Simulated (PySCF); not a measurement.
# B3H4NO3: core binding energies at several levels of theory, part 3 of 4

PySCF 2.14.0. Atoms count from 0.

## 8. Core holes by ΔSCF: SCAN, X2C

What the job is given:

```
{"job": {"kind": "xps", "basis": "pcX-1"}, "charge": 0, "multiplicity": 1}
N      2.033914    -0.579517    -0.318849
B      0.720034    -0.203197    -0.043660
O     -0.345088    -0.973434    -0.491337
B     -1.624568    -0.611208    -0.198472
O     -1.865800     0.524266     0.535381
B     -0.823452     1.305071     0.972427
O      0.458339     0.948797     0.684877
H      2.824566    -0.040144     0.002067
H      2.258762    -1.415747    -0.837316
H     -2.547728    -1.283101    -0.579744
H     -1.047358     2.301872     1.609758
```

Level: delta-SCF UKS SCAN, pcX-1 on the ionised atom, pcseg-1 elsewhere, spin-free X2C.

Log:

```text
ground state, core basis on atom 0 (N), 128 functions
  cycle   1  E = -357.51415669  |g| = 1.01e+00
  cycle   2  E = -357.18157965  |g| = 1.66e+00
  cycle   3  E = -357.69798041  |g| = 1.21e-01
  cycle   4  E = -357.70030053  |g| = 6.79e-02
  cycle   5  E = -357.70118009  |g| = 1.55e-02
  cycle   6  E = -357.70121790  |g| = 8.12e-03
  cycle   7  E = -357.70122920  |g| = 2.89e-03
  cycle   8  E = -357.70123245  |g| = 7.05e-04
  cycle   9  E = -357.70123302  |g| = 9.01e-05
  E(ground) = -357.71705336 Eh
hole in N 1s of atom 0
  cycle   1  E = -342.11857227  |g| = 1.85e+00
  cycle   2  E = -341.71121184  |g| = 1.89e+00
  cycle   3  E = -342.75332048  |g| = 3.70e-01
  cycle   4  E = -342.77903742  |g| = 2.28e-01
  cycle   5  E = -342.79810002  |g| = 3.31e-02
  cycle   6  E = -342.79848986  |g| = 8.88e-03
  cycle   7  E = -342.79852810  |g| = 2.30e-03
  cycle   8  E = -342.79853263  |g| = 8.16e-04
  cycle   9  E = -342.79853169  |g| = 4.46e-04
  E(ion) = -342.81384043 Eh   <S^2> = 0.7627   hole on atom = 1.000   binding energy = 405.537 eV
ground state, core basis on atom 1 (B), 128 functions
  cycle   1  E = -357.70094904  |g| = 3.51e-02
  cycle   2  E = -357.70063520  |g| = 4.82e-02
  cycle   3  E = -357.70114214  |g| = 7.12e-03
  cycle   4  E = -357.70114974  |g| = 3.65e-03
  cycle   5  E = -357.70115155  |g| = 7.67e-04
  cycle   6  E = -357.70115169  |g| = 2.67e-04
  E(ground) = -357.71981034 Eh
hole in B 1s of atom 1
  cycle   1  E = -350.03284788  |g| = 1.18e+00
  cycle   2  E = -348.85779380  |g| = 1.78e+00
  cycle   3  E = -350.29939618  |g| = 4.96e-01
  cycle   4  E = -350.37591114  |g| = 3.27e-01
  cycle   5  E = -350.41416312  |g| = 8.60e-02
  cycle   6  E = -350.41707967  |g| = 2.06e-02
  cycle   7  E = -350.41730541  |g| = 1.27e-02
  cycle   8  E = -350.41742380  |g| = 7.11e-03
  cycle   9  E = -350.41747100  |g| = 4.98e-03
  cycle  10  E = -350.41749928  |g| = 3.81e-03
  cycle  11  E = -350.41751539  |g| = 7.40e-04
  cycle  12  E = -350.41751545  |g| = 3.93e-04
  E(ion) = -350.43755638 Eh   <S^2> = 0.7841   hole on atom = 1.000   binding energy = 198.160 eV
ground state, core basis on atom 2 (O), 128 functions
  cycle   1  E = -357.70337461  |g| = 2.82e-02
  cycle   2  E = -357.70323667  |g| = 3.39e-02
  cycle   3  E = -357.70342472  |g| = 1.07e-02
  cycle   4  E = -357.70344153  |g| = 3.75e-03
  cycle   5  E = -357.70344276  |g| = 6.52e-04
  cycle   6  E = -357.70344429  |g| = 1.33e-04
  E(ground) = -357.71875484 Eh
hole in O 1s of atom 2
  cycle   1  E = -337.08522581  |g| = 2.22e+00
  cycle   2  E = -336.59430190  |g| = 2.19e+00
  cycle   3  E = -337.78010963  |g| = 5.49e-01
  cycle   4  E = -337.82541821  |g| = 4.05e-01
  cycle   5  E = -337.88816159  |g| = 6.34e-02
  cycle   6  E = -337.88896492  |g| = 4.19e-02
  cycle   7  E = -337.88963428  |g| = 5.62e-03
  cycle   8  E = -337.88964242  |g| = 3.41e-03
  cycle   9  E = -337.88964663  |g| = 1.36e-03
  cycle  10  E = -337.88964834  |g| = 3.49e-04
  E(ion) = -337.90671253 Eh   <S^2> = 0.7609   hole on atom = 1.000   binding energy = 539.113 eV
ground state, core basis on atom 3 (B), 128 functions
  cycle   1  E = -357.70047028  |g| = 3.66e-02
  cycle   2  E = -357.70012247  |g| = 5.37e-02
  cycle   3  E = -357.70063716  |g| = 8.94e-03
  cycle   4  E = -357.70065128  |g| = 4.01e-03
  cycle   5  E = -357.70065154  |g| = 7.35e-04
  cycle   6  E = -357.70065417  |g| = 2.57e-04
  E(ground) = -357.71956840 Eh
hole in B 1s of atom 3
  cycle   1  E = -350.04183438  |g| = 1.16e+00
  cycle   2  E = -347.97512354  |g| = 1.95e+00
  cycle   3  E = -350.13271719  |g| = 7.64e-01
  cycle   4  E = -350.39288369  |g| = 2.56e-01
  cycle   5  E = -350.41320134  |g| = 1.84e-01
  cycle   6  E = -350.42531250  |g| = 6.84e-02
  cycle   7  E = -350.42684267  |g| = 3.59e-02
  cycle   8  E = -350.42734289  |g| = 1.21e-02
  cycle   9  E = -350.42741935  |g| = 4.83e-03
  cycle  10  E = -350.42744087  |g| = 3.47e-03
  cycle  11  E = -350.42745142  |g| = 2.45e-03
  cycle  12  E = -350.42745609  |g| = 1.66e-03
  cycle  13  E = -350.42745945  |g| = 3.70e-04
  E(ion) = -350.44687686 Eh   <S^2> = 0.7953   hole on atom = 1.000   binding energy = 197.900 eV
ground state, core basis on atom 4 (O), 128 functions
  cycle   1  E = -357.70340828  |g| = 2.89e-02
  cycle   2  E = -357.70323963  |g| = 3.71e-02
  cycle   3  E = -357.70346562  |g| = 1.05e-02
  cycle   4  E = -357.70348445  |g| = 3.55e-03
  cycle   5  E = -357.70348518  |g| = 7.22e-04
  cycle   6  E = -357.70348530  |g| = 1.06e-04
  E(ground) = -357.71885812 Eh
hole in O 1s of atom 4
  cycle   1  E = -337.08588741  |g| = 2.22e+00
  cycle   2  E = -336.37459203  |g| = 2.29e+00
  cycle   3  E = -337.71388659  |g| = 6.56e-01
  cycle   4  E = -337.80996160  |g| = 4.48e-01
  cycle   5  E = -337.88933420  |g| = 6.31e-02
  cycle   6  E = -337.89010380  |g| = 3.80e-02
  cycle   7  E = -337.89071175  |g| = 7.22e-03
  cycle   8  E = -337.89073589  |g| = 2.37e-03
  cycle   9  E = -337.89073881  |g| = 5.44e-04
  cycle  10  E = -337.89073836  |g| = 3.32e-04
  E(ion) = -337.90706054 Eh   <S^2> = 0.7608   hole on atom = 1.000   binding energy = 539.106 eV
```

It took 24 s on 1 thread of Arm Neoverse V2, shared host; peak memory 0.56 GiB.

Binding energies by hole, beside the orbital energy of the ground state; the difference holds orbital relaxation and, for a density functional, its self-interaction error:

| hole | stands for | environment | ΔSCF (eV) | −ε (eV) | ⟨S²⟩ |
| --- | --- | --- | --- | --- | --- |
| N1s on N0 | N0 | nitrogen bonded to B, 2 H | 405.54 | 385.9 | 0.763 |
| B1s on B1 | B1 | boron bonded to N, 2 O, in a 6-membered ring | 198.16 | 181.7 | 0.784 |
| O1s on O2 | O2, O6 | oxygen bonded to 2 B, in a 6-membered ring | 539.11 | 517.0 | 0.761 |
| B1s on B3 | B3, B5 | boron bonded to 2 O, H, in a 6-membered ring | 197.90 | 181.5 | 0.795 |
| O1s on O4 | O4 | oxygen bonded to 2 B, in a 6-membered ring | 539.11 | 517.0 | 0.761 |

Each hole run stands for the others of its class of like atoms.

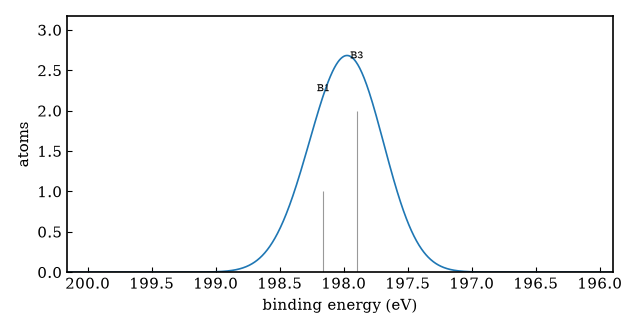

The B1s photoelectron lines, weighted by the number of atoms. Lines are broadened to a width of 0.60 eV (Gaussian).

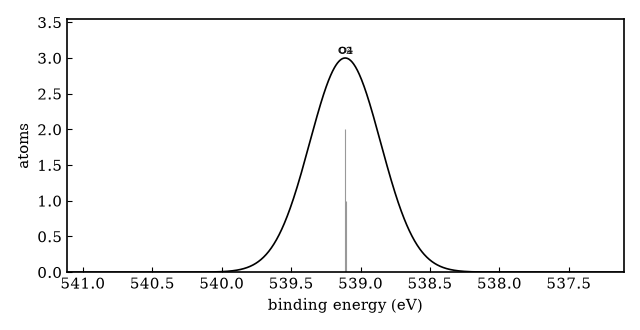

The O1s photoelectron lines, weighted by the number of atoms. Lines are broadened to a width of 0.60 eV (Gaussian).

## 9. Core-electron binding energies: SCAN, X2C

The job, as its differences from that of step 8:

```diff
@@ -1,2 +1,2 @@
-{"job": {"kind": "xps", "basis": "pcX-1"}, "charge": 0, "multiplicity": 1}
+{"job": {"kind": "xps", "basis": "def2-TZVP"}, "charge": 0, "multiplicity": 1}
 N      2.033914    -0.579517    -0.318849
```

Level: delta-SCF UKS SCAN, def2-TZVP on the ionised atom, pcseg-1 elsewhere, spin-free X2C.

Log:

```text
ground state, core basis on atom 0 (N), 135 functions
  cycle   1  E = -357.53976343  |g| = 1.02e+00
  cycle   2  E = -357.19767114  |g| = 1.68e+00
  cycle   3  E = -357.72764834  |g| = 1.18e-01
  cycle   4  E = -357.72984958  |g| = 6.69e-02
  cycle   5  E = -357.73071476  |g| = 1.58e-02
  cycle   6  E = -357.73075630  |g| = 7.48e-03
  cycle   7  E = -357.73076448  |g| = 2.95e-03
  cycle   8  E = -357.73076778  |g| = 7.15e-04
  cycle   9  E = -357.73076793  |g| = 9.89e-05
  E(ground) = -357.74737809 Eh
hole in N 1s of atom 0
  cycle   1  E = -342.14522853  |g| = 1.80e+00
  cycle   2  E = -341.76662059  |g| = 1.73e+00
  cycle   3  E = -342.75042123  |g| = 4.10e-01
  cycle   4  E = -342.79115727  |g| = 2.31e-01
  cycle   5  E = -342.81074796  |g| = 2.92e-02
  cycle   6  E = -342.81106744  |g| = 7.93e-03
  cycle   7  E = -342.81109691  |g| = 2.51e-03
  cycle   8  E = -342.81110148  |g| = 1.22e-03
  cycle   9  E = -342.81110215  |g| = 8.09e-04
  cycle  10  E = -342.81110190  |g| = 2.42e-04
  E(ion) = -342.82682896 Eh   <S^2> = 0.7623   hole on atom = 1.000   binding energy = 406.009 eV
ground state, core basis on atom 1 (B), 135 functions
  cycle   1  E = -357.72271348  |g| = 3.90e-02
  cycle   2  E = -357.72266817  |g| = 4.00e-02
  cycle   3  E = -357.72300433  |g| = 5.82e-03
  cycle   4  E = -357.72300874  |g| = 3.45e-03
  cycle   5  E = -357.72300953  |g| = 7.60e-04
  cycle   6  E = -357.72301087  |g| = 3.03e-04
  E(ground) = -357.74144363 Eh
hole in B 1s of atom 1
  cycle   1  E = -350.05576421  |g| = 1.16e+00
  cycle   2  E = -349.36941226  |g| = 1.52e+00
  cycle   3  E = -350.34216962  |g| = 4.39e-01
  cycle   4  E = -350.40999774  |g| = 2.24e-01
  cycle   5  E = -350.42871945  |g| = 7.67e-02
  cycle   6  E = -350.43089174  |g| = 2.94e-02
  cycle   7  E = -350.43125397  |g| = 7.45e-03
  cycle   8  E = -350.43129698  |g| = 6.54e-03
  cycle   9  E = -350.43133427  |g| = 2.98e-03
  cycle  10  E = -350.43135266  |g| = 1.85e-03
  cycle  11  E = -350.43136033  |g| = 4.18e-04
  E(ion) = -350.45201462 Eh   <S^2> = 0.7762   hole on atom = 1.000   binding energy = 198.355 eV
ground state, core basis on atom 2 (O), 135 functions
  cycle   1  E = -357.74506217  |g| = 6.05e-02
  cycle   2  E = -357.74334404  |g| = 1.15e-01
  cycle   3  E = -357.74566231  |g| = 6.42e-03
  cycle   4  E = -357.74566892  |g| = 3.40e-03
  cycle   5  E = -357.74567090  |g| = 8.20e-04
  cycle   6  E = -357.74567001  |g| = 2.95e-04
  E(ground) = -357.76151937 Eh
hole in O 1s of atom 2
  cycle   1  E = -337.12490364  |g| = 2.14e+00
  cycle   2  E = -336.66966892  |g| = 1.99e+00
  cycle   3  E = -337.77823378  |g| = 5.99e-01
  cycle   4  E = -337.85595892  |g| = 3.85e-01
  cycle   5  E = -337.91175465  |g| = 6.74e-02
  cycle   6  E = -337.91277385  |g| = 4.13e-02
  cycle   7  E = -337.91342176  |g| = 5.31e-03
  cycle   8  E = -337.91342996  |g| = 3.36e-03
  cycle   9  E = -337.91343398  |g| = 1.51e-03
  cycle  10  E = -337.91343514  |g| = 3.39e-04
  E(ion) = -337.93104658 Eh   <S^2> = 0.7607   hole on atom = 1.000   binding energy = 539.615 eV
ground state, core basis on atom 3 (B), 135 functions
  cycle   1  E = -357.71871853  |g| = 9.72e-02
  cycle   2  E = -357.71498593  |g| = 1.72e-01
  cycle   3  E = -357.72033942  |g| = 1.37e-02
  cycle   4  E = -357.72037549  |g| = 4.63e-03
  cycle   5  E = -357.72037789  |g| = 1.36e-03
  cycle   6  E = -357.72037941  |g| = 3.87e-04
  E(ground) = -357.73898023 Eh
hole in B 1s of atom 3
  cycle   1  E = -350.06172694  |g| = 1.14e+00
  cycle   2  E = -348.04127784  |g| = 1.82e+00
  cycle   3  E = -350.10661707  |g| = 8.04e-01
  cycle   4  E = -350.39371204  |g| = 2.73e-01
  cycle   5  E = -350.42113871  |g| = 1.91e-01
  cycle   6  E = -350.43494992  |g| = 6.72e-02
  cycle   7  E = -350.43624911  |g| = 3.84e-02
  cycle   8  E = -350.43682887  |g| = 1.16e-02
  cycle   9  E = -350.43690132  |g| = 3.75e-03
  cycle  10  E = -350.43691697  |g| = 3.20e-03
  cycle  11  E = -350.43692616  |g| = 2.02e-03
  cycle  12  E = -350.43693003  |g| = 1.23e-03
  cycle  13  E = -350.43693056  |g| = 2.56e-04
  E(ion) = -350.45674453 Eh   <S^2> = 0.7835   hole on atom = 1.000   binding energy = 198.160 eV
ground state, core basis on atom 4 (O), 135 functions
  cycle   1  E = -357.74525754  |g| = 6.50e-02
  cycle   2  E = -357.74309556  |g| = 1.27e-01
  cycle   3  E = -357.74595382  |g| = 7.15e-03
  cycle   4  E = -357.74596310  |g| = 3.93e-03
  cycle   5  E = -357.74596481  |g| = 6.45e-04
  cycle   6  E = -357.74596459  |g| = 2.18e-04
  E(ground) = -357.76173454 Eh
hole in O 1s of atom 4
  cycle   1  E = -337.12613322  |g| = 2.14e+00
  cycle   2  E = -336.44576513  |g| = 2.09e+00
  cycle   3  E = -337.70807741  |g| = 7.02e-01
  cycle   4  E = -337.84773808  |g| = 4.13e-01
  cycle   5  E = -337.91305648  |g| = 6.96e-02
  cycle   6  E = -337.91415804  |g| = 3.77e-02
  cycle   7  E = -337.91474961  |g| = 6.94e-03
  cycle   8  E = -337.91477301  |g| = 2.49e-03
  cycle   9  E = -337.91477547  |g| = 5.64e-04
  cycle  10  E = -337.91477598  |g| = 2.95e-04
  E(ion) = -337.93175049 Eh   <S^2> = 0.7606   hole on atom = 1.000   binding energy = 539.601 eV
```

Run time: 26 s. Hardware: 1 thread of Arm Neoverse V2, shared host; peak memory 0.56 GiB.

The holes in one table. −ε is the ground-state orbital energy:

| hole | stands for | environment | ΔSCF (eV) | −ε (eV) | ⟨S²⟩ |
| --- | --- | --- | --- | --- | --- |
| N1s on N0 | N0 | nitrogen bonded to B, 2 H | 406.01 | 385.9 | 0.762 |
| B1s on B1 | B1 | boron bonded to N, 2 O, in a 6-membered ring | 198.36 | 181.7 | 0.776 |
| O1s on O2 | O2, O6 | oxygen bonded to 2 B, in a 6-membered ring | 539.61 | 517.1 | 0.761 |
| B1s on B3 | B3, B5 | boron bonded to 2 O, H, in a 6-membered ring | 198.16 | 181.5 | 0.783 |
| O1s on O4 | O4 | oxygen bonded to 2 B, in a 6-membered ring | 539.60 | 517.0 | 0.761 |

Each hole run stands for the others of its class of like atoms.

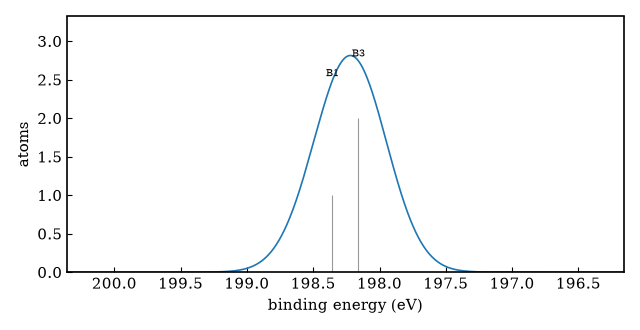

The B1s photoelectron lines, weighted by the number of atoms. Lines are broadened to a width of 0.60 eV (Gaussian).

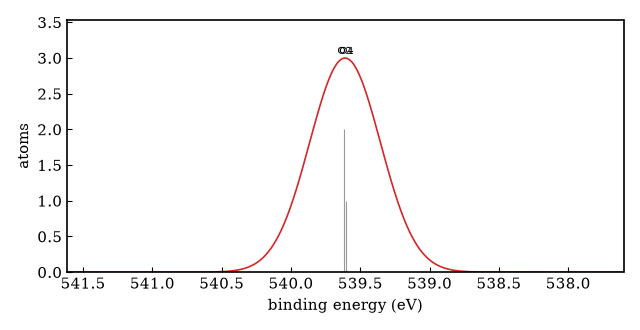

The O1s photoelectron lines, weighted by the number of atoms. Lines are broadened to a width of 0.60 eV (Gaussian).

[end of part 3 of 4]
